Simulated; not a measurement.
# KCl (001) on ZrN(001): work function and capacitance, part 3 of 5

Aim: how a film of KCl (001) changes the work function of ZrN(001), and how thick it looks to a field.

Plane-wave DFT, LDA, built-in PAW.

So far, upper work function (eV): step 2 (the bare metal) 2.69; step 3 (18 atoms, units 1) 1.85.

## 5. Single point, 18 atoms, units 1, field -0.1 V/Å

input.yaml

```yaml
crystal:
  lattice:
    - [4.44770165, 0.0, 0.0]
    - [0.0, 4.44770165, 0.0]
    - [0.0, 0.0, 27.9414997486]
  atoms:
    - { symbol: Zr, position: [0.0, 0.5, 0.3221015365] }
    - { symbol: Zr, position: [0.5, 0.0, 0.3221015365] }
    - { symbol: "N", position: [0.0, 0.0, 0.3221015365] }
    - { symbol: "N", position: [0.5, 0.5, 0.3221015365] }
    - { symbol: Zr, position: [0.0, 0.0, 0.4060030189] }
    - { symbol: Zr, position: [0.5, 0.5, 0.4060030189] }
    - { symbol: "N", position: [0.0, 0.5, 0.4060030189] }
    - { symbol: "N", position: [0.5, 0.0, 0.4060030189] }
    - { symbol: Zr, position: [0.0, 0.5, 0.4877008615] }
    - { symbol: Zr, position: [0.5, 0.0, 0.4877008615] }
    - { symbol: "N", position: [0.0, 0.0, 0.4886959595] }
    - { symbol: "N", position: [0.5, 0.5, 0.4871161927] }
    - { symbol: Zr, position: [0.0, 0.0, 0.5693141692] }
    - { symbol: Zr, position: [0.5, 0.5, 0.5640105428] }
    - { symbol: "N", position: [0.0, 0.5, 0.5704278423] }
    - { symbol: "N", position: [0.5, 0.0, 0.5704278423] }
    - { symbol: K, position: [0.5, 0.5, 0.6814470705] }
    - { symbol: Cl, position: [0.0, 0.0, 0.6702678713] }
kpoints:
  mp_grid: { grid: [8, 8, 1] }
hamiltonian:
  xc: lda
scf:
  occupations: { method: fermi_dirac, width: 0.1 }
  convergence: { dr2_threshold: 1.0e-10 }
efield:
  axis: 3
  dipole_correction: true
  ramp_position: 0.97
  ramp_width: 0.06
  amplitude: -0.1
output:
  write_potential: true
  write_density: true
  volumetric_format: npy
```

Started as:

```console
dft run input.yaml --threads 4 --pin off --max-ram 12288MiB --backend cpu --events-out ev --progress --plain --runs-dir out
```

Numbers of over 12 decimals in the logs are rounded to 6 here.

The program printed:

```text
[...]
Crystal: 18 atoms, lattice volume = 552.740 Å³
Basis set: ecut = 420 eV, 10885 PW (Γ)
Bands: 94, of which v1, the nominal top of the filled ones, is band 76 counted from 1 (75 counted from 0)
Symmetry: 8 space group operations
[...]
k-points: 15 of 64
[...]
SCF iter   1: F=—  HF=-38204.312973 eV  |F-HF|=—  |Δ(HF+E_count)|=         —  Δρ=9.50e-2  dr2=9.41e1  ethr=3.10e-3  p=-0.146 e·Å  D=-4.79e-2 V/Å  ΔV_dip=1.34 eV  dr2_dipole=4.59e-1  V_vac-E_F(+/−)=7.76/9.00 eV  ⟨swp⟩=7.5  Hψ=6510  notcnv=0  defer=15
[...]
SCF iter  34: F=-38182.033767 eV  HF=-38182.033767 eV  |F-HF|=1.75e-10  |Δ(HF+E_count)|=  1.09e-10  Δρ=4.58e-8  dr2=7.21e-11  ethr=1.00e-12  p=-0.052 e·Å  D=-1.70e-2 V/Å  ΔV_dip=0.47 eV  dr2_dipole=2.42e-12  V_vac-E_F(+/−)=1.43/3.53 eV  ⟨swp⟩=15.6  Hψ=7321  notcnv=0
WARN: efield: at this solve's end the planar-averaged density reaches 1.48e-5 e/Å³ inside the ramp window [0.9342, 0.0658] (bound 1e-5 e/Å³); the window's nearer edge stands 7.06 Å from this solve's nearest atom along the axis. Its free energy, forces, stress, dipole, levels and responses can be off, and this figure does not tell by how much. A short vacuum, a low `basis.ecutwfc` or `basis.ecutrho_ratio` and negative occupations (`scf.occupations.method`) can put density there. See the manual's quickstart, § The vacuum guard
SCF 1 converged in 34 iterations: F = -38182.033767 eV  dr2 = 7.21e-11
[...]
SCF converged after 34 iterations
Free energy (F): -38182.033767 eV
[...]
Internal energy: -38181.780418 eV  (E = F + TS)
E sigma→0 (E₀):  -38181.907093 eV
Entropy (-TS):   -0.253349 eV (-14.075 meV/atom)
Fermi energy:    5.334831 eV
Dipole field:    D = -0.016967 V/Å  (p = -0.051829 e·Å, saw-weighted, corrected)
Work function:   not extracted (applied field tilts the vacuum); planar V_es + V_field profile in the machine report
[...]
Vacuum region:   at the solve's end the planar-averaged density reaches 1.48e-5 e/Å³ inside the ramp window [0.9342, 0.0658] (bound 1e-5 e/Å³)
[...]
--- Band table (eV; the first three rows and the last of 15) ---
  k-point 0: bands = [... 72 lower, 2.8851, 2.8851, 3.0265, 3.0265, 3.5493, 4.3836, 4.6045, 4.6045, ... 14 higher]
  k-point 1: bands = [... 72 lower, 2.8858, 3.0330, 3.2498, 3.4988, 4.1675, 4.6536, 4.8327, 4.8341, ... 14 higher]
  k-point 2: bands = [... 72 lower, 3.0176, 4.0403, 4.2004, 4.5704, 4.7897, 4.9458, 5.2532, 5.4081, ... 14 higher]
  k-point 14: bands = [... 72 lower, 5.9714, 6.6063, 6.6063, 7.3695, 7.5804, 7.5804, 7.6272, 7.6430, ... 14 higher]
```

Run time: 94 s. Hardware: 4 threads of Arm Neoverse V2, shared host; peak memory 1.8 GiB; 6.2 min of CPU time.

This step gave:

| Property | Result |
| --- | --- |
| energy at zero smearing | -38181.9071 eV |
| dipole along the normal | -0.05183 e·Å |

The dipole is -0.0518 e·Å.

## 6. Film on the metal, relaxed, 20 atoms, units 2

x

System of this step: 2 units of KCl (001) on ZrN(001). The cell holds 20 atoms: 8 Zr, 8 N, 2 K and 2 Cl. Cell: a = 4.448 Å, b = 4.448 Å, c = 31.086 Å, α = 90.0°, β = 90.0°, γ = 90.0°. Regions: metal, 16 atoms (8 Zr and 8 N); film, 4 atoms (2 K and 2 Cl). Vacuum lies along c.

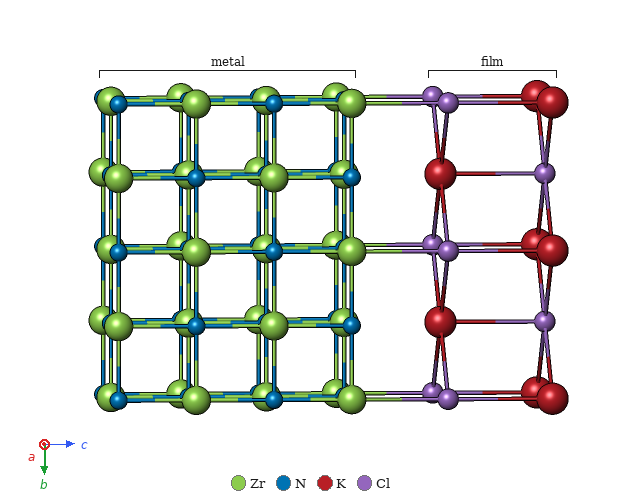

The cell of this step (zirconium green, nitrogen blue, potassium red, chlorine purple). 1×2×1 cells are drawn. Some periodic images of atoms are drawn too.

The next thickness, treated alike, to see whether the work function has settled and what the added layers screen.

input.yaml

```yaml
crystal:
  lattice:
    - [4.44770165, 0.0, 0.0]
    - [0.0, 4.44770165, 0.0]
    - [0.0, 0.0, 31.0864997486]
  atoms:
    - { symbol: Zr, position: [0.0, 0.5, 0.2895147435] }
    - { symbol: Zr, position: [0.5, 0.0, 0.2895147435] }
    - { symbol: "N", position: [0.0, 0.0, 0.2895147435] }
    - { symbol: "N", position: [0.5, 0.5, 0.2895147435] }
    - { symbol: Zr, position: [0.0, 0.0, 0.3649279701] }
    - { symbol: Zr, position: [0.5, 0.5, 0.3649279701] }
    - { symbol: "N", position: [0.0, 0.5, 0.3649279701] }
    - { symbol: "N", position: [0.5, 0.0, 0.3649279701] }
    - { symbol: Zr, position: [0.0, 0.5, 0.4403411967] }
    - { symbol: Zr, position: [0.5, 0.0, 0.4403411967] }
    - { symbol: "N", position: [0.0, 0.0, 0.4403411967] }
    - { symbol: "N", position: [0.5, 0.5, 0.4403411967] }
    - { symbol: Zr, position: [0.0, 0.0, 0.5157544232] }
    - { symbol: Zr, position: [0.5, 0.5, 0.5157544232] }
    - { symbol: "N", position: [0.0, 0.5, 0.5157544232] }
    - { symbol: "N", position: [0.5, 0.0, 0.5157544232] }
    - { symbol: K, position: [0.5, 0.5, 0.6093159378] }
    - { symbol: Cl, position: [0.0, 0.0, 0.6093159378] }
    - { symbol: K, position: [0.0, 0.0, 0.7104852565] }
    - { symbol: Cl, position: [0.5, 0.5, 0.7104852565] }
kpoints:
  mp_grid: { grid: [8, 8, 1] }
hamiltonian:
  xc: lda
scf:
  occupations: { method: fermi_dirac, width: 0.1 }
  convergence: { dr2_threshold: 1.0e-09 }
efield:
  axis: 3
  dipole_correction: true
  ramp_position: 0.97
  ramp_width: 0.06
relax:
  f_tol: 0.01
  max_steps: 90
  constraints: [{ sites: [0, 1, 2, 3, 4, 5, 6, 7] }]
output:
  dos: { projected: true, e_range: [-8, 6] }
  bader: true
  write_potential: true
  write_density: true
  volumetric_format: npy
  elf: true
```

The program printed:

```text
[...]
Crystal: 20 atoms, lattice volume = 614.955 Å³
Basis set: ecut = 420 eV, 12119 PW (Γ)
Bands: 104, of which v1, the nominal top of the filled ones, is band 84 counted from 1 (83 counted from 0)
Symmetry: 8 space group operations
[...]
k-points: 15 of 64
[...]
SCF iter   1: F=—  HF=-40725.911438 eV  |F-HF|=—  |Δ(HF+E_count)|=         —  Δρ=6.01e-3  dr2=8.51e-1  ethr=1.77e-3  p=0.002 e·Å  D=6.80e-4 V/Å  ΔV_dip=-0.02 eV  dr2_dipole=5.27e-1  V_vac-E_F(+/−)=2.97/2.99 eV  ⟨swp⟩=10.3  Hψ=7512  notcnv=0  defer=3
[...]
SCF iter  16: F=-40725.786094 eV  HF=-40725.786094 eV  |F-HF|=4.51e-10  |Δ(HF+E_count)|=  7.28e-11  Δρ=8.38e-8  dr2=3.45e-10  ethr=1.00e-12  p=0.151 e·Å  D=4.44e-2 V/Å  ΔV_dip=-1.38 eV  dr2_dipole=1.85e-10  V_vac-E_F(+/−)=1.73/3.11 eV  ⟨swp⟩=8.0  Hψ=8366  notcnv=0
SCF 1 converged in 16 iterations: F = -40725.786094 eV  dr2 = 3.45e-10
[...]
relax step   1: F+E_penalty+E_count = -40725.78609392 eV  Δ(F+E_penalty+E_count) = +0.000e0 eV  max|allowed force component| = 3.277e0 eV/Å  Δτ_max = 0.0000 Å  (16 SCF iters, accepted)
[...]
SCF iter  10: F=-40726.202915 eV  HF=-40726.202915 eV  |F-HF|=4.66e-10  |Δ(HF+E_count)|=   1.11e-9  Δρ=2.32e-7  dr2=8.11e-10  ethr=1.00e-12  p=0.156 e·Å  D=4.59e-2 V/Å  ΔV_dip=-1.43 eV  dr2_dipole=3.62e-10  V_vac-E_F(+/−)=1.68/3.10 eV  ⟨swp⟩=11.3  Hψ=10172  notcnv=0
SCF 2 converged in 10 iterations: F = -40726.202915 eV  dr2 = 8.11e-10
[...]
relax step   2: F+E_penalty+E_count = -40726.20291537 eV  Δ(F+E_penalty+E_count) = -4.168e-1 eV  max|allowed force component| = 3.377e-1 eV/Å  Δτ_max = 0.1949 Å  (10 SCF iters, accepted)
[...]
SCF iter  13: F=-40726.291242 eV  HF=-40726.291242 eV  |F-HF|=2.98e-10  |Δ(HF+E_count)|=  2.26e-10  Δρ=1.10e-7  dr2=3.25e-10  ethr=1.00e-12  p=0.144 e·Å  D=4.23e-2 V/Å  ΔV_dip=-1.32 eV  dr2_dipole=2.66e-13  V_vac-E_F(+/−)=1.74/3.06 eV  ⟨swp⟩=9.8  Hψ=9219  notcnv=0
SCF 3 converged in 13 iterations: F = -40726.291242 eV  dr2 = 3.25e-10
relax step   3: F+E_penalty+E_count = -40726.29124219 eV  Δ(F+E_penalty+E_count) = -8.833e-2 eV  max|allowed force component| = 1.014e-1 eV/Å  Δτ_max = 0.1957 Å  (13 SCF iters, accepted)
[...]
relax step   4: F+E_penalty+E_count = -40726.29669486 eV  Δ(F+E_penalty+E_count) = -5.453e-3 eV  max|allowed force component| = 5.676e-2 eV/Å  Δτ_max = 0.0689 Å  (9 SCF iters, accepted)
[...]
relax step   5: F+E_penalty+E_count = -40726.29699213 eV  Δ(F+E_penalty+E_count) = -2.973e-4 eV  max|allowed force component| = 2.073e-2 eV/Å  Δτ_max = 0.0065 Å  (8 SCF iters, accepted)
SCF iter   1: F=—  HF=-40726.296928 eV  |F-HF|=—  |Δ(HF+E_count)|=         —  Δρ=6.17e-5  dr2=5.74e-5  ethr=1.00e-6  p=0.149 e·Å  D=4.39e-2 V/Å  ΔV_dip=-1.36 eV  dr2_dipole=1.44e-5  V_vac-E_F(+/−)=1.69/3.06 eV  ⟨swp⟩=2.1  Hψ=2725  notcnv=0  defer=1
[...]
SCF iter   6: F=-40726.297035 eV  HF=-40726.297035 eV  |F-HF|=4.15e-10  |Δ(HF+E_count)|=  3.93e-10  Δρ=2.77e-7  dr2=9.00e-10  ethr=1.00e-12  p=0.149 e·Å  D=4.39e-2 V/Å  ΔV_dip=-1.36 eV  dr2_dipole=4.91e-12  V_vac-E_F(+/−)=1.69/3.06 eV  ⟨swp⟩=9.1  Hψ=9933  notcnv=0
SCF 6 converged in 6 iterations: F = -40726.297035 eV  dr2 = 9.00e-10
relax step   6: F+E_penalty+E_count = -40726.29703540 eV  Δ(F+E_penalty+E_count) = -4.327e-5 eV  max|allowed force component| = 3.084e-3 eV/Å  Δτ_max = 0.0040 Å  (6 SCF iters, accepted)
[...]
SCF converged after 6 iterations
Free energy (F): -40726.297035 eV
[...]
Internal energy: -40726.050405 eV  (E = F + TS)
E sigma→0 (E₀):  -40726.173720 eV
Entropy (-TS):   -0.246630 eV (-12.332 meV/atom)
Fermi energy:    5.412766 eV
Dipole field:    D = 0.043883 V/Å  (p = 0.149135 e·Å, saw-weighted, corrected)
Work function:   Φ+ = 1.6946 eV   Φ− = 3.0589 eV
[...]
--- Forces (eV/Å), atoms counted from 1 ---
  atom   1  Zr     0.00000000     0.00000000     1.69174275
  atom   2  Zr     0.00000000     0.00000000     1.69174275
  atom   3  N     -0.00000000     0.00000000    -0.47948230
  atom   4  N     -0.00000000     0.00000000    -0.39218150
  atom   5  Zr    -0.00000000     0.00000000    -0.34097866
  atom   6  Zr    -0.00000000     0.00000000    -0.35381011
  atom   7  N      0.00000000     0.00000000    -0.90822906
  atom   8  N      0.00000000     0.00000000    -0.90822906
  atom   9  Zr     0.00000000     0.00000000     0.00041357
  atom  10  Zr     0.00000000     0.00000000     0.00041357
  atom  11  N     -0.00000000     0.00000000    -0.00009182
  atom  12  N     -0.00000000     0.00000000    -0.00056610
  atom  13  Zr    -0.00000000     0.00000000    -0.00109667
  atom  14  Zr     0.00000000     0.00000000     0.00308378
  atom  15  N      0.00000000     0.00000000    -0.00125339
  atom  16  N      0.00000000     0.00000000    -0.00125339
  atom  17  K      0.00000000     0.00000000    -0.00071489
  atom  18  Cl    -0.00000000     0.00000000     0.00028998
  atom  19  K      0.00000000     0.00000000    -0.00006539
  atom  20  Cl    -0.00000000     0.00000000    -0.00050723
  max |Σ_I F_I| component: 7.73e-4 eV/Å
--- Band table (eV; the first three rows and the last of 15) ---
  k-point 0: bands = [... 80 lower, 2.9626, 2.9626, 3.0839, 3.0839, 3.6292, 4.4679, 4.6640, 4.6640, ... 16 higher]
  k-point 1: bands = [... 80 lower, 2.9221, 3.1110, 3.2962, 3.5723, 4.2475, 4.7134, 4.8926, 4.9128, ... 16 higher]
  k-point 2: bands = [... 80 lower, 3.0536, 4.1156, 4.2558, 4.6384, 4.8581, 4.9956, 5.3223, 5.5022, ... 16 higher]
  k-point 14: bands = [... 80 lower, 6.1645, 6.6829, 6.6829, 7.2237, 7.2237, 7.3522, 7.6598, 7.6598, ... 16 higher]
--- Relaxed structure (6 steps of the walk, 6 accepted, 0 SCFs on fresh bases) ---
  F+E_penalty+E_count = -40726.29703540 eV   max|allowed force component| = 3.084e-3 eV/Å
  atoms:
    - { symbol: Zr, position: [0.0, 0.500000, 0.289515] }
    - { symbol: Zr, position: [0.500000, 0.0, 0.289515] }
    - { symbol: N, position: [0.0, 0.0, 0.289515] }
    - { symbol: N, position: [0.500000, 0.500000, 0.289515] }
    - { symbol: Zr, position: [0.0, 0.0, 0.364928] }
    - { symbol: Zr, position: [0.500000, 0.500000, 0.364928] }
    - { symbol: N, position: [0.0, 0.500000, 0.364928] }
    - { symbol: N, position: [0.500000, 0.0, 0.364928] }
    - { symbol: Zr, position: [0, 0.500000, 0.438379] }
    - { symbol: Zr, position: [0.500000, 0.0, 0.438379] }
    - { symbol: N, position: [0, 0.0, 0.439078] }
    - { symbol: N, position: [0.500000, 0.500000, 0.437684] }
    - { symbol: Zr, position: [0, 0.0, 0.511132] }
    - { symbol: Zr, position: [0.500000, 0.500000, 0.506689] }
    - { symbol: N, position: [0, 0.500000, 0.513048] }
    - { symbol: N, position: [0.500000, 0.0, 0.513048] }
    - { symbol: K, position: [0.500000, 0.500000, 0.609035] }
    - { symbol: Cl, position: [0, 0.0, 0.604106] }
    - { symbol: K, position: [0, 0.0, 0.701875] }
    - { symbol: Cl, position: [0.500000, 0.500000, 0.703878] }
--- Bader charges: 20 sites ---
  site symbol  charge [e]  shift [e]
     0     Zr      1.8282     0.0007
     1     Zr      1.8282     0.0007
     2      N     -1.8306     0.0006
     3      N     -1.8292     0.0006
     4     Zr      1.8264     0.0009
     5     Zr      1.8471     0.0009
     6      N     -1.8268     0.0009
     7      N     -1.8268     0.0009
     8     Zr      1.7812     0.0009
     9     Zr      1.7812     0.0009
    10      N     -1.8368     0.0009
    11      N     -1.8320     0.0007
    12     Zr      1.9268     0.0006
    13     Zr      1.7599     0.0005
    14      N     -1.7767     0.0007
    15      N     -1.7767     0.0007
    16      K      0.7877     0.0000
    17     Cl     -0.8173     0.0000
    18      K      0.8264     0.0000
    19     Cl     -0.8400     0.0000
  estimated error of the sums over rays = 5.6e-4 e
```

It took 3.6 min on 4 threads; peak memory 2.1 GiB.

The steps of the relaxation:

```csv
step,energy less that of the first step (eV),largest force component (eV/Å)
1,0.0000,3.2767
2,-0.4168,0.3377
3,-0.5051,0.1014
4,-0.5106,0.0568
5,-0.5109,0.0207
6,-0.5109,0.0031
```

The run keeps the 8 symmetry operations that it works with, so distortions that break them were not tested.

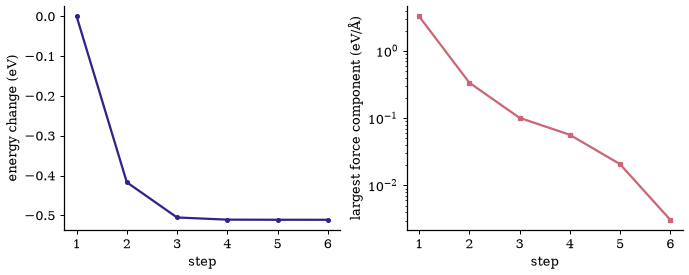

Energy and largest force along the relaxation.

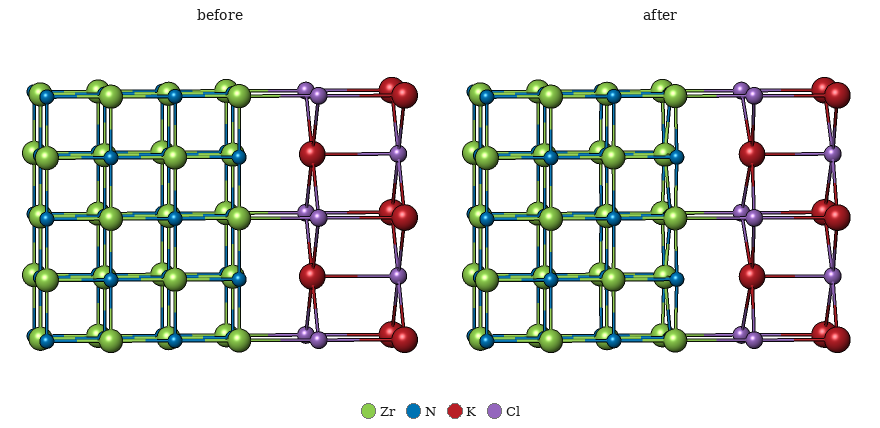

Before and after, at one scale.

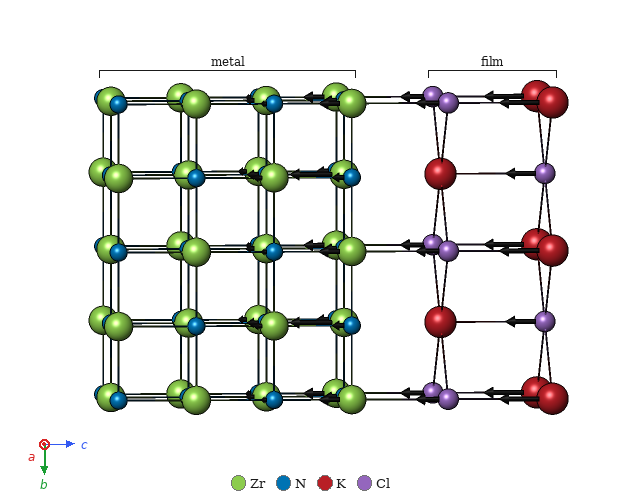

Displacements in the relaxation, exaggerated; the longest in the cell stands for 0.28 Å. 1×2×1 cells are drawn. Some periodic images of atoms are drawn too.

The atoms that moved most (Å):

```csv
atom,dx,dy,dz,length
Zr14,0.000,0.000,-0.282,0.282
K19,0.000,0.000,-0.268,0.268
Cl20,0.000,0.000,-0.205,0.205
Cl18,0.000,0.000,-0.162,0.162
Zr13,0.000,0.000,-0.144,0.144
N15,0.000,0.000,-0.084,0.084
N16,0.000,0.000,-0.084,0.084
N12,0.000,0.000,-0.083,0.083
```

The relaxed structure:

```cif
data_structure
_symmetry_space_group_name_H-M 'P 1'
_symmetry_Int_Tables_number 1
_cell_length_a 4.4477
_cell_length_b 4.4477
_cell_length_c 31.0865
_cell_angle_alpha 90.000
_cell_angle_beta 90.000
_cell_angle_gamma 90.000
_cell_volume 614.95
loop_
_atom_site_label
_atom_site_type_symbol
_atom_site_fract_x
_atom_site_fract_y
_atom_site_fract_z
_atom_site_occupancy
Zr1 Zr 0.00000 0.50000 0.28951 1
Zr2 Zr 0.50000 0.00000 0.28951 1
N3 N 0.00000 0.00000 0.28951 1
N4 N 0.50000 0.50000 0.28951 1
Zr5 Zr 0.00000 0.00000 0.36493 1
Zr6 Zr 0.50000 0.50000 0.36493 1
N7 N 0.00000 0.50000 0.36493 1
N8 N 0.50000 0.00000 0.36493 1
Zr9 Zr 0.00000 0.50000 0.43838 1
Zr10 Zr 0.50000 0.00000 0.43838 1
N11 N 0.00000 0.00000 0.43908 1
N12 N 0.50000 0.50000 0.43768 1
Zr13 Zr 0.00000 0.00000 0.51113 1
Zr14 Zr 0.50000 0.50000 0.50669 1
N15 N 0.00000 0.50000 0.51305 1
N16 N 0.50000 0.00000 0.51305 1
K17 K 0.50000 0.50000 0.60904 1
Cl18 Cl 0.00000 0.00000 0.60411 1
K19 K 0.00000 0.00000 0.70187 1
Cl20 Cl 0.50000 0.50000 0.70388 1
```

Numbers from this step:

| Quantity | Value |
| --- | --- |
| energy at zero smearing | -40726.1737 eV |
| upper work function | 1.695 eV |
| lower work function | 3.059 eV |
| dipole along the normal | 0.1491 e·Å |
| step between the vacuum levels | -1.364 eV |

The density of states has structure finer than the step of the table below, so its rows give means over 0.5 eV, whole bins alone (the curve runs from -8 to 2 eV). Peaks (eV: height): -6.11: 16.3, -5.23: 39.8, -4.42: 23.5, 1.72: 17.8.

Density of states against energy, zero at the Fermi level; means over each step:

```csv
energy (eV),density of states (states/eV a cell)
-7.5,1.50
-7.0,3.44
-6.5,8.11
-6.0,13.7
-5.5,26.6
-5.0,24.3
-4.5,19.3
-4.0,13.9
-3.5,7.13
-3.0,1.79
-2.5,0.836
-2.0,2.20
-1.5,2.09
-1.0,3.23
-0.5,4.36
0.0,7.26
0.5,8.11
1.0,8.09
1.5,11.9
```

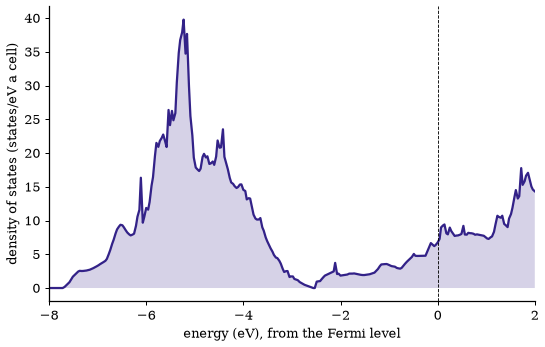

Density of states, plotted against energy.

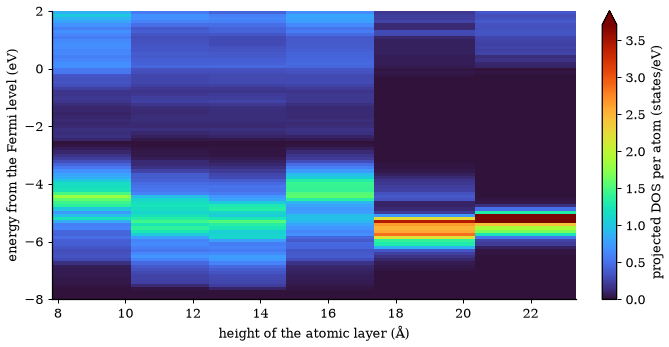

Projected DOS per atom over height of the atomic layer and energy from the Fermi level. Layers: Zr2N2 Zr2N2 Zr2N2 Zr2N2 KCl KCl from below.

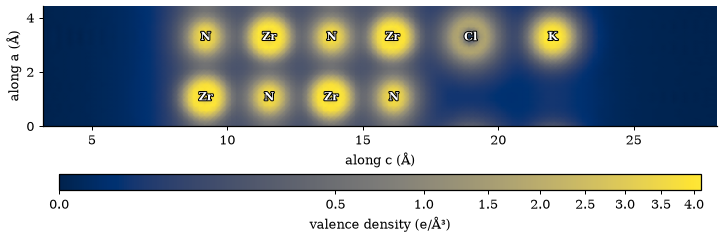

Valence density in the ca plane at fractional y = 0.000, with atoms of Zr and N and Cl and K within 0.2 Å of it. It is the smooth field of the valence electrons, not physical close to the nuclei. The map starts off the cell's origin, so that atoms lie inside it. The colour scale is stretched toward low values. The far vacuum is left out of the map.

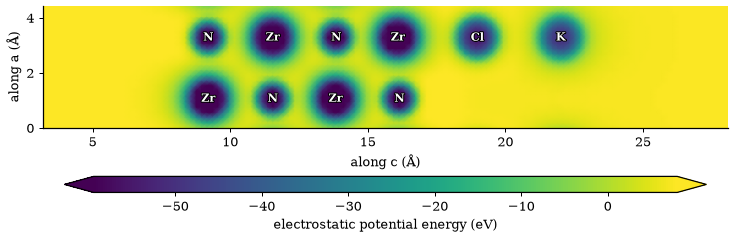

Electrostatic potential energy in the ca plane at fractional y = 0.000, with atoms of Zr and N and Cl and K within 0.2 Å of it. With pseudopotentials it is smooth inside the atoms' cores, unlike the true potential. The map starts off the cell's origin, so that atoms lie inside it. The far vacuum is left out of the map.

[end of part 3 of 5]

[Logs are printed without paths, hosts, clocks, repeated set-up lines and the standing remarks that a program may print on its own settings, such as how far it seeks lower states.]

[Hosts, paths, dates, database ids (printed as entryN), source tags and the programs' standing remarks are cut or masked in the printed files.]

[Maps of the electrostatic potential energy from the program leave out the sawtooth potential of an applied field or a dipole correction, so their vacuum need not be flat; planar profiles and work functions include it.]
